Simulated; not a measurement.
# Photoemission of amorphous ZrO2, part 4 of 7

Aim: make a small model of amorphous ZrO2 and see how disorder spreads its core levels and valence spectrum.

DFT, PBEsol, plane-wave PAW, default files, scalar-relativistic.

So far. Step 4 (Dynamics at 1925 K): Beyond half the shortest lattice vector, 4.1 Å, g(r) counts periodic images.

## Step 5: Dynamics at 300 K

A short run with the thermostat set to 300 K, starting from rest and too brief to equilibrate, lets it settle further; the cutoff and mesh are cut down, since only a plausible structure is wanted.

The input, input.yaml:

```yaml
crystal:
  lattice:
    - [8.1976756588, 0.0, 0.0]
    - [0.0, 8.1976756588, 0.0]
    - [0.0, 0.0, 8.1976756588]
  atoms:
    - { symbol: Zr, position: [0.3594045847, 0.2976743359, 0.5340309585] }
    - { symbol: Zr, position: [0.3383324689, 0.8613062643, 0.5642102476] }
    - { symbol: Zr, position: [1.0415281703, 0.3841852404, 0.9426537487] }
    - { symbol: Zr, position: [0.623701292, 0.9128766632, 0.8814079325] }
    - { symbol: Zr, position: [0.8743131733, 0.7163186852, 0.6027121374] }
    - { symbol: Zr, position: [0.6422151408, 0.9327617459, 0.2989151137] }
    - { symbol: Zr, position: [0.4768626104, 0.4957072481, 0.8111961227] }
    - { symbol: Zr, position: [0.7184594687, 0.4273744846, 0.3470311183] }
    - { symbol: Zr, position: [0.3688857934, 0.1112670724, 0.9625261622] }
    - { symbol: Zr, position: [0.7986276684, 0.1903800512, 0.6030016716] }
    - { symbol: Zr, position: [0.0767389234, 0.9094267179, -0.1489071097] }
    - { symbol: Zr, position: [0.3471271485, 0.553710888, 0.1745297787] }
    - { symbol: Zr, position: [0.949095157, 0.684408047, 0.1507547206] }
    - { symbol: Zr, position: [0.0299104905, 0.093239768, 0.2890333461] }
    - { symbol: O, position: [0.1226635947, 0.7923495686, 0.6181266421] }
    - { symbol: O, position: [0.4770958787, 0.3340582306, 1.0186193569] }
    - { symbol: O, position: [0.1322562514, 0.6235587401, 0.2841804554] }
    - { symbol: O, position: [0.7853821201, -0.1215791299, 0.0864878345] }
    - { symbol: O, position: [0.2447167892, 0.5071680118, 0.9586742087] }
    - { symbol: O, position: [0.5705886184, 0.3448229594, 0.6319005637] }
    - { symbol: O, position: [0.0661752597, 0.1731224473, 1.0578319826] }
    - { symbol: O, position: [1.1303196201, -0.1194757535, 0.0715059028] }
    - { symbol: O, position: [0.531110168, 0.0172827821, 0.110295777] }
    - { symbol: O, position: [0.3407539254, 0.9124803519, 0.8046296651] }
    - { symbol: O, position: [0.7311608509, 0.1746003579, 0.3414464717] }
    - { symbol: O, position: [0.8648196438, 0.9416397837, 0.748165284] }
    - { symbol: O, position: [0.3429680097, 0.5286213911, 0.5859050664] }
    - { symbol: O, position: [0.8553017223, 0.4879993824, 0.5236393562] }
    - { symbol: O, position: [0.519404424, 1.0570001726, 0.5161252609] }
    - { symbol: O, position: [0.200930217, 0.2149960472, 0.7679645215] }
    - { symbol: O, position: [0.7359822266, 0.6760126188, 0.3070143152] }
    - { symbol: O, position: [0.4929316766, 0.6440584639, 1.0185110945] }
    - { symbol: O, position: [-0.118018342, 0.9106221555, 0.4054457374] }
    - { symbol: O, position: [-0.1175184168, 0.2898817441, 0.7894947279] }
    - { symbol: O, position: [1.0072402694, 0.226709618, 0.4900657379] }
    - { symbol: O, position: [0.4388594368, 0.7897194048, 0.3567240473] }
    - { symbol: O, position: [0.2535173118, 0.0480865376, 0.403994504] }
    - { symbol: O, position: [0.5818529658, 0.1178168405, 0.8045907237] }
    - { symbol: O, position: [0.4698708788, 0.4159852768, 0.3391015655] }
    - { symbol: O, position: [0.9463127716, 0.6560956909, -0.0841647097] }
    - { symbol: O, position: [0.9361246075, 0.4112124667, 0.1749265378] }
    - { symbol: O, position: [0.61293706, 0.7342394775, 0.6924089558] }
kpoints:
  mp_grid: { grid: [1, 1, 1] }
scf:
  occupations: { method: fermi_dirac, width: 0.1 }
  n_extra_bands: 27
hamiltonian:
  xc: pbesol
  pseudopotentials: { kind: paw }
output:
  forces: true
basis:
  ecutwfc: 320
md:
  timestep: 1.5
  n_steps: 80
  ensemble: nvt_langevin
  temperature: 300
  seed: 2
```

Run with:

```
$ dft run input.yaml --threads 8 --pin off --max-ram 40960MiB --backend cuda --events-out ev --progress --plain --runs-dir out
```

Numbers of over 12 decimals in the logs are rounded to 6 here.

The program printed:

```text
[...]
Crystal: 42 atoms, lattice volume = 550.899 Å³
Basis set: ecut = 320 eV, 7123 PW (Γ), exchange–correlation on 96×96×96 points (8 copies of the dense FFT grid, shifted against one another)
Bands: 195, of which v1, the nominal top of the filled ones, is band 168 counted from 1 (167 counted from 0)
Symmetry: 1 space group operations
k-points: 1
[...]
SCF iter   1: F=—  HF=-73549.997967 eV  |F-HF|=—  |Δ(HF+E_count)|=         —  Δρ=2.55e-2  dr2=2.26e0  ethr=1.77e-3  ⟨swp⟩=5.0  Hψ=736  notcnv=0
[...]
SCF iter   2: F=—  HF=-73549.569358 eV  |F-HF|=—  |Δ(HF+E_count)|=   4.29e-1  Δρ=8.67e-3  dr2=3.65e-1  ethr=6.73e-4  ⟨swp⟩=2.0  Hψ=360  notcnv=0  defer=4
[...]
SCF iter  11: F=-73549.532672 eV  HF=-73549.532672 eV  |F-HF|=8.73e-10  |Δ(HF+E_count)|=   8.13e-8  Δρ=2.40e-6  dr2=3.54e-8  ethr=1.25e-11  ⟨swp⟩=4.0  Hψ=618  notcnv=0
SCF 1 converged in 11 iterations: F = -73549.532672 eV  dr2 = 3.54e-8
[...]
md step     0: t =     0.00 fs  T =     0.0 K  F+E_penalty+E_count = -73549.53267209 eV  E_kin = 0.000000 eV  (11 SCF iters)
[...]
SCF 2 converged in 7 iterations: F = -73549.643291 eV  dr2 = 9.32e-9
md step     1: t =     1.50 fs  T =    30.4 K  F+E_penalty+E_count = -73549.64329079 eV  E_kin = 0.165195 eV  (7 SCF iters)
[...]
SCF 5 converged in 9 iterations: F = -73551.095347 eV  dr2 = 7.25e-9
[...]
md step     6: t =     9.00 fs  T =   535.2 K  F+E_penalty+E_count = -73552.40194773 eV  E_kin = 2.905710 eV  (6 SCF iters)
[... from here on, the SCF cycles and remarks between the steps are left out ...]
md step    11: t =    16.50 fs  T =   886.6 K  F+E_penalty+E_count = -73554.52951196 eV  E_kin = 4.813092 eV  (7 SCF iters)
md step    16: t =    24.00 fs  T =   962.6 K  F+E_penalty+E_count = -73555.17024745 eV  E_kin = 5.225844 eV  (6 SCF iters)
md step    21: t =    31.50 fs  T =   971.0 K  F+E_penalty+E_count = -73555.61595474 eV  E_kin = 5.271341 eV  (6 SCF iters)
md step    26: t =    39.00 fs  T =   930.0 K  F+E_penalty+E_count = -73555.58968024 eV  E_kin = 5.049007 eV  (6 SCF iters)
md step    31: t =    46.50 fs  T =   810.7 K  F+E_penalty+E_count = -73555.38900537 eV  E_kin = 4.401194 eV  (6 SCF iters)
md step    36: t =    54.00 fs  T =   742.2 K  F+E_penalty+E_count = -73555.33103859 eV  E_kin = 4.029562 eV  (6 SCF iters)
md step    39: t =    58.50 fs  T =   672.4 K  F+E_penalty+E_count = -73555.25110530 eV  E_kin = 3.650434 eV  (6 SCF iters)
md step    40: t =    60.00 fs  T =   662.7 K  F+E_penalty+E_count = -73555.25852280 eV  E_kin = 3.597632 eV  (9 SCF iters)
md step    41: t =    61.50 fs  T =   654.6 K  F+E_penalty+E_count = -73555.28992171 eV  E_kin = 3.553513 eV  (6 SCF iters)
md step    42: t =    63.00 fs  T =   642.6 K  F+E_penalty+E_count = -73555.33374913 eV  E_kin = 3.488814 eV  (6 SCF iters)
md step    43: t =    64.50 fs  T =   629.7 K  F+E_penalty+E_count = -73555.38012788 eV  E_kin = 3.418474 eV  (6 SCF iters)
md step    44: t =    66.00 fs  T =   614.2 K  F+E_penalty+E_count = -73555.42235235 eV  E_kin = 3.334463 eV  (6 SCF iters)
md step    45: t =    67.50 fs  T =   588.4 K  F+E_penalty+E_count = -73555.45869641 eV  E_kin = 3.194627 eV  (6 SCF iters)
md step    46: t =    69.00 fs  T =   592.2 K  F+E_penalty+E_count = -73555.50050476 eV  E_kin = 3.215018 eV  (6 SCF iters)
md step    47: t =    70.50 fs  T =   594.0 K  F+E_penalty+E_count = -73555.54061739 eV  E_kin = 3.224944 eV  (6 SCF iters)
md step    48: t =    72.00 fs  T =   575.3 K  F+E_penalty+E_count = -73555.57573563 eV  E_kin = 3.123031 eV  (6 SCF iters)
md step    49: t =    73.50 fs  T =   557.2 K  F+E_penalty+E_count = -73555.61464430 eV  E_kin = 3.024786 eV  (6 SCF iters)
md step    50: t =    75.00 fs  T =   562.4 K  F+E_penalty+E_count = -73555.66193878 eV  E_kin = 3.053358 eV  (9 SCF iters)
md step    51: t =    76.50 fs  T =   566.3 K  F+E_penalty+E_count = -73555.72165431 eV  E_kin = 3.074208 eV  (6 SCF iters)
md step    52: t =    78.00 fs  T =   586.0 K  F+E_penalty+E_count = -73555.80042757 eV  E_kin = 3.181510 eV  (6 SCF iters)
md step    53: t =    79.50 fs  T =   592.9 K  F+E_penalty+E_count = -73555.89211853 eV  E_kin = 3.218551 eV  (6 SCF iters)
md step    54: t =    81.00 fs  T =   588.5 K  F+E_penalty+E_count = -73555.98887259 eV  E_kin = 3.195175 eV  (6 SCF iters)
md step    55: t =    82.50 fs  T =   583.6 K  F+E_penalty+E_count = -73556.09180897 eV  E_kin = 3.168209 eV  (6 SCF iters)
md step    56: t =    84.00 fs  T =   584.8 K  F+E_penalty+E_count = -73556.19763300 eV  E_kin = 3.174658 eV  (6 SCF iters)
md step    57: t =    85.50 fs  T =   602.5 K  F+E_penalty+E_count = -73556.30028171 eV  E_kin = 3.271049 eV  (6 SCF iters)
md step    58: t =    87.00 fs  T =   595.2 K  F+E_penalty+E_count = -73556.38704750 eV  E_kin = 3.231441 eV  (6 SCF iters)
[...]
SCF iter   1: F=—  HF=-73556.458096 eV  |F-HF|=—  |Δ(HF+E_count)|=         —  Δρ=1.92e-4  dr2=1.55e-4  ethr=4.12e-7  ⟨swp⟩=4.0  Hψ=541  notcnv=0  defer=6
[...]
SCF iter   7: F=-73556.458202 eV  HF=-73556.458202 eV  |F-HF|=4.66e-10  |Δ(HF+E_count)|=   3.46e-9  Δρ=8.13e-7  dr2=4.33e-9  ethr=1.25e-11  ⟨swp⟩=4.0  Hψ=506  notcnv=0
SCF 60 converged in 7 iterations: F = -73556.458202 eV  dr2 = 4.33e-9
md step    59: t =    88.50 fs  T =   570.4 K  F+E_penalty+E_count = -73556.45820164 eV  E_kin = 3.096718 eV  (7 SCF iters)
[...]
SCF iter   1: F=—  HF=-73556.527339 eV  |F-HF|=—  |Δ(HF+E_count)|=         —  Δρ=2.04e-3  dr2=1.67e-2  ethr=5.03e-6  ⟨swp⟩=1.0  Hψ=703  notcnv=0
[...]
SCF iter   2: F=—  HF=-73556.524899 eV  |F-HF|=—  |Δ(HF+E_count)|=   2.44e-3  Δρ=1.01e-3  dr2=3.56e-3  ethr=4.96e-6  ⟨swp⟩=2.0  Hψ=254  notcnv=0
[...]
SCF iter   6: F=—  HF=-73556.523914 eV  |F-HF|=—  |Δ(HF+E_count)|=   7.16e-4  Δρ=2.25e-5  dr2=2.48e-6  ethr=5.00e-9  ⟨swp⟩=2.0  Hψ=287  notcnv=0
```

It took 14 s on 1 × NVIDIA GB200 with 8 threads of Arm Neoverse V2, shared host; peak memory 1 GiB; 27 s of CPU time.

The trajectory, sampled:

```csv
time (fs),T (K),potential (meV/atom)
0.0,0,0.0
9.0,535,-68.3
15.0,872,-113.0
24.0,963,-134.2
33.0,987,-145.9
39.0,930,-144.2
48.0,811,-139.5
57.0,706,-136.5
63.0,643,-138.1
72.0,575,-143.9
81.0,589,-153.7
87.0,595,-163.2
96.0,516,-171.2
105.0,483,-178.1
111.0,551,-186.5
120.0,505,-187.9
```

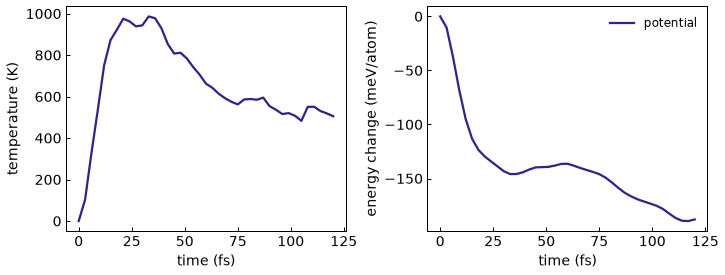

Temperature and energies against time.

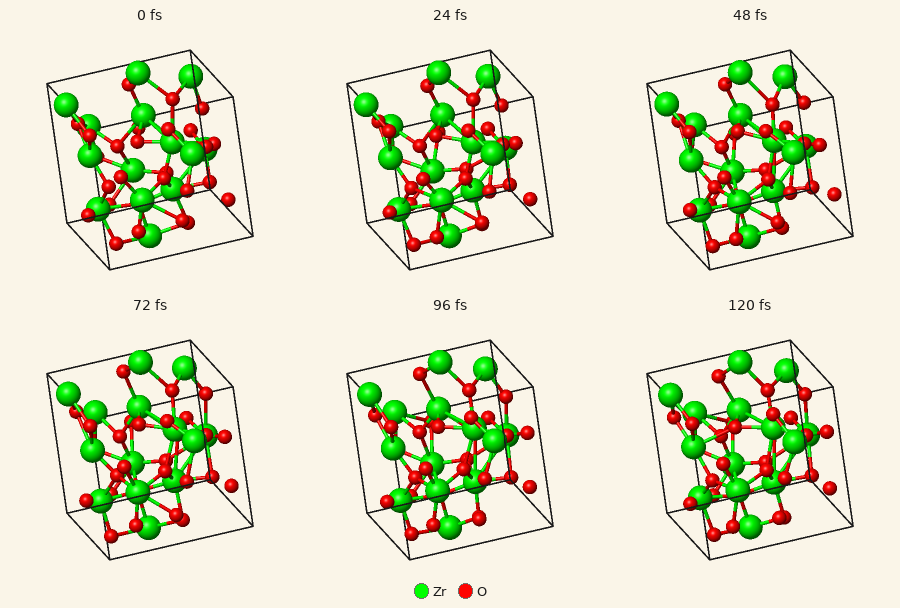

6 frames of the run. Bonds to atoms that aren't drawn are left out.

Mean square displacement at the end: Zr 0.079 Å², O 0.15 Å².

The pair distribution g(r) has structure finer than the step of the table below, so its rows give means over 0.25 Å, whole bins alone (the curve runs from 0.0359 to 5.70 Å). Peaks (Å: height): O–O 2.690: 2.83, 2.977: 2.35, 4.268: 1.31, 5.129: 1.25; O–Zr 2.044: 6.90, 4.483: 1.76; Zr–Zr 3.120: 1.84, 3.264: 2.63, 3.479: 3.99, 3.766: 2.20, 3.909: 2.19, 4.124: 1.97, 5.631: 1.13.

From the last frames. Table of pair distribution g(r) by r; means over each step:

```csv
r (Å),O–O,O–Zr,Zr–Zr
1.50,0,0,0
1.75,0,0.265,0
2.00,0,4.31,0
2.25,0.0899,2.67,0
2.50,1.16,0.672,0
2.75,2.47,0.624,0
3.00,1.68,0.373,0.528
3.25,1.16,0.377,1.75
3.50,0.929,0.499,2.79
3.75,0.735,0.608,1.48
4.00,0.852,1.16,1.48
4.25,1.00,1.26,0.965
4.50,0.735,1.36,0.655
4.75,0.797,1.35,0.609
5.00,0.995,1.24,0.799
5.25,1.16,1.05,0.731
5.50,1.11,0.936,0.699
```

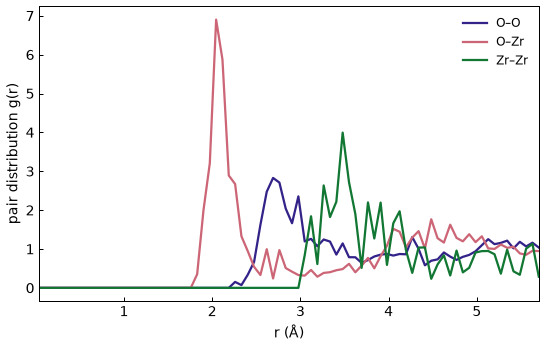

Pair distribution g(r) against r.

Beyond half the shortest lattice vector, 4.1 Å, g(r) counts periodic images.

Numbers from this step:

```
free energy       : -73557.4240 eV
Fermi energy      : 10.46 eV
gap by band count : 3.253 eV
```

[end of part 4 of 7]

[Logs are printed without paths, hosts, clocks, repeated set-up lines and the standing remarks that a program may print on its own settings, such as how far it seeks lower states.]

[Hosts, paths, dates, database ids (printed as entryN), source tags and the programs' standing remarks are cut or masked in the printed files.]

[Maps of the electrostatic potential energy from the program leave out the sawtooth potential of an applied field or a dipole correction, so their vacuum need not be flat; work functions include it.]
